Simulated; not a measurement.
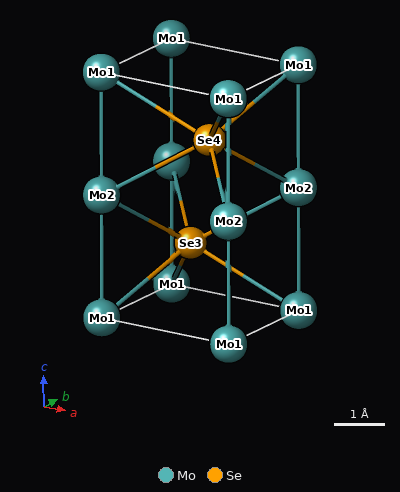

**Figure 1.** The input geometry (ball-and-stick view of the cell of the calculation, seen slightly off an axis; atoms are numbered from 1 in the order of the input). An atom can appear more than once, as a periodic image. Near neighbours in the periodic cell (some may lie outside the picture): Mo has 2 Mo at 2.55 Å and 6 Se at 2.67 to 2.68 Å; Se has 6 Mo at 2.67 to 2.68 Å.

**Single-point calculation of MoSe**

MoSe (4 atoms in the cell), computed with DFT PBE, scalar-relativistic, plane waves, PAW.

The structure was built on a prototype by a generator; it need not be a known phase. The run did not end well. It belongs to a series of runs on one base structure; here: strain e5 = +0.01, atoms carried along. Figures and captions count atoms from 1; the log counts them from 0 in places.

## Output
```
Engine: dft, aarch64-unknown-linux-gnu
Pseudopotentials: kind: paw
Pseudopotential: Mo, paw, valence charge 14, recommended cutoff 420 eV (normal), Mo.paw
Pseudopotential: Se, paw, valence charge 16, recommended cutoff 420 eV (normal), Se.paw
Functional definition: PBE
  parameter kappa = 0.804
  parameter beta = 0.06672455060314922
  exchange = pbe_x(kappa = kappa, mu = beta*pi^2/3)
  correlation = pbe_c(beta = beta)
Crystal: 4 atoms, lattice volume = 73.251 Å³
Basis set: ecut = 420 eV, 1411 PW (Γ), exchange–correlation on 60×60×72 points (8 copies of the dense FFT grid, shifted against one another)
Bands: 37, of which v1, the nominal top of the filled ones, is band 30 counted from 1 (29 counted from 0)
Symmetry: 4 space group operations
Space group: C2/c (ITA 15), of the structure as read, at distance tolerance 4.2e-5 Å
Magnetic group: BNS 15.85 (UNI 92), of the structure as read, at distance tolerance 4.2e-5 Å
k-points: 172 of 600
Non-local potential: Mo, projectors of the file, l = 0: 3, l = 1: 2, l = 2: 2, l = 3: 1
Non-local potential: Se, projectors of the file, l = 0: 2, l = 1: 2, l = 2: 3, l = 3: 1
PAW form: soft (Blöchl's): semilocal exchange-correlation on the pseudo side does not see the compensation charge
PAW one-centre angular grid: Mo, 590 points (default); XC on 64 Gauss nodes
PAW one-centre angular grid: Se, 590 points (default); XC on 64 Gauss nodes
Initial density: superposition of atomic densities (chi_scale 0.1, normalization cell)
Starting moments: Σ|m| = 0.1 μB on 2 of 4 sites
Initial wavefunctions: pseudopotential atomic-orbital guess
Functional: x = pbe(κ = 0.804, μ = 0.2195149727645171), c = pbe(β = 0.06672455060314922)
SCF iter   1: F=—  HF=-20850.841198 eV  |F-HF|=—  |Δ(HF+E_count)|=         —  Δρ=3.04e-2 (↑3.04e-2 ↓2.95e-2)  dr2=2.40e0  dr2_m=4.94e-4  M=0.032 μB ∫|m|=0.034 μB  β_m=0.30  ethr=3.10e-3  ⟨swp⟩=5.9  Hψ=45342  notcnv=0  defer=6
Mixer restart at iter 1: flushing history
preconditioner: auto → Kerker (q_TF=auto, 2.639 Å⁻¹)  [metal: Δε(μ)=0.003 eV  Ē_g=7.856 eV  σ=0.050 eV  W_gap=0.03  n_scr=22 (ndim 8)  ℏωp=21.3 eV  f_vac=0.000  D(μ)=4.34/eV (n_scr^D=40)]
spin=Collinear: Kerker preconditioning applied to the charge; magnetization (m = ρ↑ − ρ↓) channel mixes plain (no charge-response kernel on spin).
SCF iter   2: F=—  HF=-20850.217324 eV  |F-HF|=—  |Δ(HF+E_count)|=   6.24e-1  Δρ=2.17e-2 (↑2.17e-2 ↓2.12e-2)  dr2=1.11e0  dr2_m=1.99e-4  M=0.037 μB ∫|m|=0.039 μB  β_m=0.62  ethr=3.10e-3  ⟨swp⟩=2.0  Hψ=17334  notcnv=0  defer=279
SCF iter   3: F=—  HF=-20849.834222 eV  |F-HF|=—  |Δ(HF+E_count)|=   3.83e-1  Δρ=4.29e-3 (↑4.26e-3 ↓4.29e-3)  dr2=4.38e-2  dr2_m=1.43e-5  M=0.032 μB ∫|m|=0.034 μB  β_m=0.81  ethr=1.85e-3  ⟨swp⟩=2.0  Hψ=20905  notcnv=0  defer=423
SCF iter   4: F=—  HF=-20849.856238 eV  |F-HF|=—  |Δ(HF+E_count)|=   2.20e-2  Δρ=1.37e-3 (↑1.33e-3 ↓1.37e-3)  dr2=7.36e-3  dr2_m=3.93e-6  M=0.023 μB ∫|m|=0.026 μB  β_m=0.77  ethr=7.31e-5  ⟨swp⟩=2.8  Hψ=26596  notcnv=0  defer=424
SCF iter   5: F=—  HF=-20849.853925 eV  |F-HF|=—  |Δ(HF+E_count)|=   2.31e-3  Δρ=6.36e-4 (↑6.36e-4 ↓6.16e-4)  dr2=1.27e-3  dr2_m=2.01e-6  M=0.020 μB ∫|m|=0.023 μB  β_m=0.88  ethr=1.23e-5  ⟨swp⟩=2.0  Hψ=24117  notcnv=0  defer=424
SCF iter   6: F=—  HF=-20849.854865 eV  |F-HF|=—  |Δ(HF+E_count)|=   9.41e-4  Δρ=2.05e-4 (↑2.03e-4 ↓2.05e-4)  dr2=1.69e-4  dr2_m=1.60e-6  M=0.017 μB ∫|m|=0.020 μB  β_m=0.94  ethr=2.12e-6  ⟨swp⟩=2.2  Hψ=20585  notcnv=0  defer=424
SCF iter   7: F=—  HF=-20849.854995 eV  |F-HF|=—  |Δ(HF+E_count)|=   1.30e-4  Δρ=8.92e-5 (↑8.92e-5 ↓8.61e-5)  dr2=2.73e-5  dr2_m=1.30e-6  M=0.014 μB ∫|m|=0.016 μB  β_m=0.97  ethr=2.82e-7  ⟨swp⟩=2.0  Hψ=16274  notcnv=0  defer=424
SCF iter   8: F=—  HF=-20849.854981 eV  |F-HF|=—  |Δ(HF+E_count)|=   1.39e-5  Δρ=4.88e-5 (↑2.55e-5 ↓4.88e-5)  dr2=2.63e-6  dr2_m=6.23e-7  M=0.010 μB ∫|m|=0.012 μB  β_m=0.99  ethr=4.55e-8  ⟨swp⟩=2.0  Hψ=16840  notcnv=0  defer=424
SCF iter   9: F=—  HF=-20849.854983 eV  |F-HF|=—  |Δ(HF+E_count)|=   1.20e-6  Δρ=3.04e-5 (↑3.04e-5 ↓2.10e-5)  dr2=2.14e-7  dr2_m=4.27e-7  M=0.008 μB ∫|m|=0.009 μB  β_m=0.99  ethr=4.38e-9  ⟨swp⟩=2.0  Hψ=17750  notcnv=0  defer=424
SCF iter  10: F=—  HF=-20849.854983 eV  |F-HF|=—  |Δ(HF+E_count)|=   4.27e-7  Δρ=1.70e-5 (↑1.70e-5 ↓1.58e-5)  dr2=2.82e-8  dr2_m=1.76e-7  M=0.005 μB ∫|m|=0.006 μB  β_m=1.00  ethr=3.57e-10  ⟨swp⟩=2.0  Hψ=23140  notcnv=0  defer=424
SCF iter  11: F=—  HF=-20849.854983 eV  |F-HF|=—  |Δ(HF+E_count)|=   3.04e-7  Δρ=5.31e-6 (↑4.23e-6 ↓5.31e-6)  dr2=2.90e-8  dr2_m=1.06e-8  M=0.001 μB ∫|m|=0.001 μB  β_m=1.00  ethr=4.70e-11  ⟨swp⟩=3.0  Hψ=28959  notcnv=0  defer=424
SCF iter  12: F=—  HF=-20849.854983 eV  |F-HF|=—  |Δ(HF+E_count)|=   2.23e-8  Δρ=8.81e-7 (↑8.60e-7 ↓8.81e-7)  dr2=2.45e-9  dr2_m=3.71e-12  M=0.000 μB ∫|m|=0.000 μB  β_m=1.00  ethr=4.70e-11  ⟨swp⟩=2.0  Hψ=23149  notcnv=0  defer=424
SCF iter  13: F=-20849.854983 eV  HF=-20849.854983 eV  |F-HF|=1.82e-11  |Δ(HF+E_count)|=  8.19e-10  Δρ=2.23e-7 (↑1.68e-7 ↓2.23e-7)  dr2=6.64e-11  dr2_m=2.22e-12  M=0.000 μB ∫|m|=0.000 μB  ethr=4.09e-12  ⟨swp⟩=6.3  Hψ=43468  notcnv=0
SCF 1 converged in 13 iterations: F = -20849.854983 eV  dr2 = 6.64e-11
  greatest PAW one-centre occupation: 1.000 electrons in one spin orbital (limit 2), on the Se atom at site 3 (counted from 0), in its partial waves of l = 2
Starting moments: Σ|m| = 10 μB on 2 of 4 sites
SCF iter   1: F=—  HF=-20845.369527 eV  |F-HF|=—  |Δ(HF+E_count)|=         —  Δρ=1.47e-1 (↑1.47e-1 ↓1.18e-1)  dr2=2.09e0  dr2_m=1.15e1  M=3.919 μB ∫|m|=4.244 μB  β_m=0.30  ethr=3.10e-3  ⟨swp⟩=5.8  Hψ=46879  notcnv=0
preconditioner: auto → Kerker (q_TF=auto, 2.639 Å⁻¹)  [metal: Δε(μ)=0.002 eV  Ē_g=8.211 eV  σ=0.050 eV  W_gap=0.02  n_scr=22 (ndim 8)  ℏωp=21.3 eV  f_vac=0.000  D(μ)=3.73/eV (n_scr^D=26)]
spin=Collinear: Kerker preconditioning applied to the charge; magnetization (m = ρ↑ − ρ↓) channel mixes plain (no charge-response kernel on spin).
SCF iter   2: F=—  HF=-20846.928366 eV  |F-HF|=—  |Δ(HF+E_count)|=    1.56e0  Δρ=1.11e-1 (↑1.11e-1 ↓9.28e-2)  dr2=1.01e0  dr2_m=6.80e0  M=3.159 μB ∫|m|=3.553 μB  β_m=0.30  ethr=3.10e-3  ⟨swp⟩=1.5  Hψ=17585  notcnv=0  defer=207
SCF iter   3: F=—  HF=-20847.864826 eV  |F-HF|=—  |Δ(HF+E_count)|=   9.36e-1  Δρ=7.96e-2 (↑7.40e-2 ↓7.96e-2)  dr2=1.37e-1  dr2_m=3.94e0  M=2.545 μB ∫|m|=3.023 μB  β_m=0.30  ethr=1.68e-3  ⟨swp⟩=2.3  Hψ=20075  notcnv=0  defer=206
SCF iter   4: F=—  HF=-20848.583423 eV  |F-HF|=—  |Δ(HF+E_count)|=   7.19e-1  Δρ=6.18e-2 (↑6.18e-2 ↓5.80e-2)  dr2=6.51e-2  dr2_m=2.39e0  M=2.199 μB ∫|m|=2.600 μB  β_m=0.30  ethr=2.29e-4  ⟨swp⟩=2.0  Hψ=21172  notcnv=0  defer=354
SCF iter   5: F=—  HF=-20849.023414 eV  |F-HF|=—  |Δ(HF+E_count)|=   4.40e-1  Δρ=4.67e-2 (↑4.67e-2 ↓4.60e-2)  dr2=4.59e-3  dr2_m=1.44e0  M=1.881 μB ∫|m|=2.242 μB  β_m=0.30  ethr=1.08e-4  ⟨swp⟩=2.1  Hψ=19521  notcnv=0  defer=354
SCF iter   6: F=—  HF=-20849.302686 eV  |F-HF|=—  |Δ(HF+E_count)|=   2.79e-1  Δρ=3.58e-2 (↑3.58e-2 ↓3.51e-2)  dr2=3.16e-3  dr2_m=8.42e-1  M=1.712 μB ∫|m|=2.017 μB  β_m=0.30  ethr=7.65e-6  ⟨swp⟩=2.0  Hψ=24389  notcnv=0  defer=354
SCF iter   7: F=—  HF=-20849.472817 eV  |F-HF|=—  |Δ(HF+E_count)|=   1.70e-1  Δρ=2.78e-2 (↑2.78e-2 ↓2.69e-2)  dr2=1.32e-3  dr2_m=5.01e-1  M=1.566 μB ∫|m|=1.824 μB  β_m=0.30  ethr=5.27e-6  ⟨swp⟩=2.0  Hψ=24877  notcnv=0  defer=352
Mixer restart at iter 7: flushing history
spin-set hold released at iteration 7 (site moments contracting): the magnetisation degrees of freedom join the quasi-Newton model from the next iteration; the mixer history was flushed
SCF iter   8: F=—  HF=-20849.578549 eV  |F-HF|=—  |Δ(HF+E_count)|=   1.06e-1  Δρ=2.26e-2 (↑2.26e-2 ↓2.17e-2)  dr2=1.41e-3  dr2_m=3.30e-1  M=1.370 μB ∫|m|=1.593 μB  β_m=0.53  ethr=2.20e-6  ⟨swp⟩=2.8  Hψ=25609  notcnv=0  defer=352
SCF iter   9: F=—  HF=-20849.803636 eV  |F-HF|=—  |Δ(HF+E_count)|=   2.25e-1  Δρ=7.45e-3 (↑6.87e-3 ↓7.45e-3)  dr2=2.31e-3  dr2_m=3.34e-2  M=0.575 μB ∫|m|=0.694 μB  β_m=0.79  ethr=2.20e-6  ⟨swp⟩=3.0  Hψ=28824  notcnv=0  defer=376
SCF iter  10: F=—  HF=-20849.849176 eV  |F-HF|=—  |Δ(HF+E_count)|=   4.55e-2  Δρ=2.27e-3 (↑2.27e-3 ↓2.06e-3)  dr2=2.96e-4  dr2_m=2.96e-3  M=0.242 μB ∫|m|=0.307 μB  β_m=0.89  ethr=2.20e-6  ⟨swp⟩=2.6  Hψ=28107  notcnv=0  defer=389
SCF iter  11: F=—  HF=-20849.854225 eV  |F-HF|=—  |Δ(HF+E_count)|=   5.05e-3  Δρ=8.38e-4 (↑4.35e-4 ↓8.38e-4)  dr2=1.39e-4  dr2_m=2.58e-4  M=0.153 μB ∫|m|=0.187 μB  β_m=0.90  ethr=4.94e-7  ⟨swp⟩=2.9  Hψ=25020  notcnv=0  defer=393
SCF iter  12: F=—  HF=-20849.854650 eV  |F-HF|=—  |Δ(HF+E_count)|=   4.25e-4  Δρ=3.65e-4 (↑3.65e-4 ↓3.65e-4)  dr2=3.23e-5  dr2_m=8.38e-5  M=0.120 μB ∫|m|=0.143 μB  β_m=0.95  ethr=2.32e-7  ⟨swp⟩=2.0  Hψ=22733  notcnv=0  defer=393
WARN: the starting moments were not kept: the SCF closed with an absolute magnetisation of 4.3e-5 μB, where they sum to 0.1 μB in size (2 sites). That is at most 0.1 of that sum. Measured as dr2_m measures the in/out step, that magnetisation stands 3.1e-10 eV from none, at or under the dr2_threshold of 1.0e-7 eV: it is no larger than a step whose dr2_m would equal this threshold. The system may hold no moment; this SCF shows only that its start led to no more than that. To try another start: raise the starting moments (crystal.atoms[].spin, magnetization.per_species, magnetization.initial_magnetization, or on a non-collinear deck that types none of these the spinor_matrix: blocks that start its atoms; where the total moment is fixed, keep their sum and leave initial_magnetization as it is; typed ones take the place of any that the run laid by itself, positive ones on a crystal's lanthanoids without a Hubbard term where scf.initial_density.shell_occupations: [] is typed) or, if the notice of its spin-set hold's release reads "site moments contracting" or "site moments show no strong build", lengthen the hold (scf.mixing.spin_hold: { on: { confirm: 4 } }). Each may lead to a state that holds a moment. A second SCF, from the converged charge density, with the starting moments and any scf.initial_density.shell_occupations laid on it anew, would have followed, and was not run: the deck does not ask for one (magnetization.retry_lost_moments is false, the default). To let it run, set magnetization.retry_lost_moments: true and run the deck again, where that key's refused combinations let it; where memory then withholds it, that run's warning says so.
SCF converged after 13 iterations
Magnetization: 0.0000 μB (30.0000 up, 30.0000 down)
Absolute magnetization: 0.0000 μB (∫|ρ↑−ρ↓|, with the PAW one-centre terms)
Spin contamination: 0.0000 ħ² per cell (⟨S²⟩ above its minimum at these occupations)
Per-site moments (μB) at R_I (Å): [(1.506260960586323e-5, 1.051585342737148), (1.5062609606123028e-5, 1.051585342737148), (-9.66912012816769e-7, 1.0993657222736577), (-9.669120127944468e-7, 1.0993657222736575)]
Free energy (F): -20849.854983 eV
Harris-Foulkes:  -20849.854983 eV  (|F-HF|=1.82e-11)
Internal energy: -20849.850282 eV  (E = F + TS)
E sigma→0 (E₀):  -20849.852633 eV
Entropy (-TS):   -0.004701 eV (-1.175 meV/atom)
Fermi energy:    15.749818 eV
--- Per-component energies (eV) ---
  E_band       = -831.799965
  E_kinetic    = 1125.283517
  E_local      = -6149.296995  (includes V_loc(G=0)·N_el)
  E_nonlocal   = -898.733608
  E_hartree    = 2800.955456
  E_xc         = -575.512454
  E_vxc        = -654.914258  (∫ρ·V_xc dr)
  E_paw        = -10229.251624  (= ΣΔE_a)
  E_vpaw       = 143.951896  (= ΣTr[D̂ρ^β])
  E_aug_tail   = -0.001125  (compensation charges beyond the density's cutoff)
  E_ewald      = -6923.293450
  E_smearing   = -0.004701  (= −TS)
  E_closure    = -0.000000  (closes the sum)
  Σ components = -20849.854983   (vs F -20849.854983, Δ=0.00e0)
--- Forces (eV/Å), atoms counted from 1 ---
  atom   1  Mo     0.00000000     0.00000000     0.00000000
  atom   2  Mo     0.00000000     0.00000000     0.00000000
  atom   3  Se     0.00000000    -0.00155936    -0.00000000
  atom   4  Se    -0.00000000     0.00155936     0.00000000
  max |Σ_I F_I| component: 2.17e-19 eV/Å
--- Stress (GPa, compression-positive) ---
        0.035928       0.000000      -0.713246
        0.000000       0.008439      -0.000000
       -0.713246      -0.000000       0.018882
  P = ⅓ Tr σ = 0.0211 GPa (0.211 kbar)
--- Band table (eV; the first three rows and the last of 344) ---
  k-point 0 ↑: bands = ["-45.5079", "-45.2658", "-33.2185", "-33.2185", "-33.2182", "-33.2182", "-33.2162", "-33.2161", "-33.2152", "-33.2151", "-33.2102", "-33.2096", "-20.4999", "-19.5872", "-19.5871", "-19.3682", "-19.3681", "-18.8016", "0.2083", "2.3473", "8.9606", "9.4976", "9.4984", "11.6313", "12.8929", "12.8939", "13.2890", "13.2894", "14.6788", "14.7199", "14.7207", "17.8304", "17.8312", "17.9476", "18.6825", "20.0439", "20.0456"]
  k-point 1 ↑: bands = ["-45.4921", "-45.2824", "-33.2188", "-33.2188", "-33.2179", "-33.2179", "-33.2163", "-33.2163", "-33.2151", "-33.2150", "-33.2102", "-33.2097", "-20.3945", "-19.5728", "-19.5728", "-19.3832", "-19.3831", "-18.9250", "0.3197", "2.1482", "9.2784", "9.6421", "9.6429", "11.9611", "12.6183", "12.6186", "13.0748", "13.0757", "14.1102", "15.2768", "15.2774", "17.4384", "17.4392", "17.8093", "19.3824", "19.8577", "19.8592"]
  k-point 2 ↑: bands = ["-45.4485", "-45.3275", "-33.2190", "-33.2190", "-33.2176", "-33.2176", "-33.2165", "-33.2165", "-33.2149", "-33.2149", "-33.2101", "-33.2098", "-20.1011", "-19.5334", "-19.5333", "-19.4239", "-19.4238", "-19.2542", "0.6380", "1.6688", "10.0645", "10.0657", "10.1104", "11.6214", "11.6214", "12.2452", "13.6049", "13.6054", "13.7095", "15.2825", "15.2826", "16.8173", "17.5066", "17.5078", "19.2980", "19.2991", "20.5576"]
  k-point 171 ↓: bands = ["-45.4908", "-45.2814", "-33.2186", "-33.2182", "-33.2178", "-33.2175", "-33.2162", "-33.2159", "-33.2153", "-33.2147", "-33.2097", "-33.2097", "-20.3857", "-19.6074", "-19.5894", "-19.4049", "-19.3931", "-18.9223", "1.3220", "1.6271", "9.1175", "9.7033", "10.0576", "10.8862", "11.5158", "12.1473", "12.5157", "14.5086", "14.6735", "16.0640", "16.3696", "16.6443", "17.1758", "17.3451", "17.8002", "18.6545", "21.9735"]
--- Löwdin populations: 4 sites ---
  site symbol       q [e]    m [muB]
     0     Mo     13.8721     0.0000
     1     Mo     13.8721     0.0000
     2     Se     16.0149    -0.0000
     3     Se     16.0149    -0.0000
  spilling = 0.003765 (of n_electrons = 60.000000)
Error: SIGTERM received: cancelled ahead of the end of the searches for a lower state and the checks behind the self-consistent cycle: the result that stood is reported, with what was made of it, and may lie above the state on which the run would have ended. A resume of [file] goes on from the state saved last, or from a result that was left at `state.next`, and makes the searches and checks that nothing else bars: give the resume the same folder of runs
Name the folder of runs with --runs-dir
```

## File populations.tsv
```
# site	symbol	l	j	q_up	q_dn
# orbitals = lowdin
# n_electrons = 60.000000
# spilling = 0.003765
0	Mo	0_4S	-	0.981360	0.981360
0	Mo	0_5S	-	0.259216	0.259216
0	Mo	1_4P	-	2.992684	2.992684
0	Mo	2_4D	-	2.702825	2.702805
1	Mo	0_4S	-	0.981360	0.981360
1	Mo	0_5S	-	0.259216	0.259216
1	Mo	1_4P	-	2.992684	2.992684
1	Mo	2_4D	-	2.702825	2.702805
2	Se	0_4S	-	0.850911	0.850911
2	Se	1_4P	-	2.156648	2.156649
2	Se	2_3D	-	4.999894	4.999894
3	Se	0_4S	-	0.850911	0.850911
3	Se	1_4P	-	2.156648	2.156649
3	Se	2_3D	-	4.999894	4.999894
```

This output came from the following input.

## Input file
```yaml
crystal:
  lattice:
    - [4.0730809121, 0.0, 0.0203654046]
    - [-2.0365404561, 3.5273915416, -0.0101827023]
    - [0.0254926593, 0.0, 5.0985318699]
  atoms:
    - { symbol: Mo, position: [0.0, 0.0, 0.0], spin: 0.05 }
    - { symbol: Mo, position: [0.0, 0.0, 0.5], spin: 0.05 }
    - { symbol: Se, position: [0.3333333333, 0.6666666667, 0.25] }
    - { symbol: Se, position: [0.6666666667, 0.3333333333, 0.75] }
basis:
  ecutwfc: 420
  ecutrho_ratio: 4
kpoints:
  mp_grid: { grid: [10, 10, 6] }
hamiltonian:
  xc: pbe
scf:
  occupations: { method: gaussian, width: 0.05 }
output:
  forces: true
  stress: true
  eigenvalues: true
  populations: true
magnetization:
  spin_polarized: true
```

Run as:
```bash
dft run input.yaml --threads 2 --pin off --max-ram 2662MiB --backend cpu --events-out ev --progress --plain --runs-dir out
```

## What the run reported

```json
{"quantity": "outcome", "value": "stopped at the time limit"}
{"quantity": "space group (tolerance 0.01 Å)", "value": "C2/c (15)"}
{"quantity": "electrons treated", "value": "60"}
{"quantity": "free energy", "value": "−20849.8550 eV"}
{"quantity": "Fermi energy", "value": "15.750 eV"}
{"quantity": "net moment of the cell", "value": "0.00 μB"}
{"quantity": "integrated absolute moment", "value": "0.00 μB"}
{"quantity": "pressure", "value": "0.02 GPa"}
{"quantity": "largest force (length of the vector)", "value": "0.002 eV/Å"}
{"quantity": "hardware", "value": "2 threads of Arm Neoverse V2, 24 GiB of memory available, shared host"}
{"quantity": "wall time", "value": "56 s (CPU time 1.8 min)"}
{"quantity": "peak memory", "value": "0.84 GiB"}
```

## Diagnosis

The run was cut off by its time limit, so the output is incomplete. The program warns: the search outside the symmetry group is no proof of a minimum; some starting moments were not kept.
